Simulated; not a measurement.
# Band structure of SnSeS

A single layer of SnSeS with a hexagonal cell, 3.1 Å from its lowest to its highest nuclei, with a = 3.697 Å in the plane. The bands below were computed with PBEsol (a plane-wave cutoff of 420 eV and 6 × 6 × 1 k-points). Dots are the computed points. Zero is the top of the valence band.

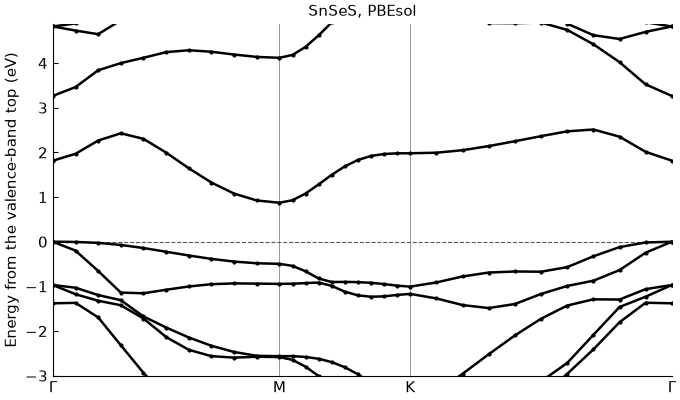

Along this path the valence-band top lies at Γ and the conduction-band bottom at M. The gap between them is 0.87 eV and indirect; the smallest vertical gap is 1.37 eV, at M. Spin–orbit coupling is left out.

| point | highest filled (eV) | lowest empty (eV) | difference (eV) |
| --- | --- | --- | --- |
| Γ | 0.00 | 1.81 | 1.81 |
| M | −0.50 | 0.87 | 1.37 |
| K | −1.01 | 1.98 | 2.99 |

Cost of the run (SCF and bands, PBEsol, SnSeS, 3 atoms, k-mesh 6×6×1, cutoff 420 eV): 5.7 s of wall time on 4 threads of Arm Neoverse V1, shared host.
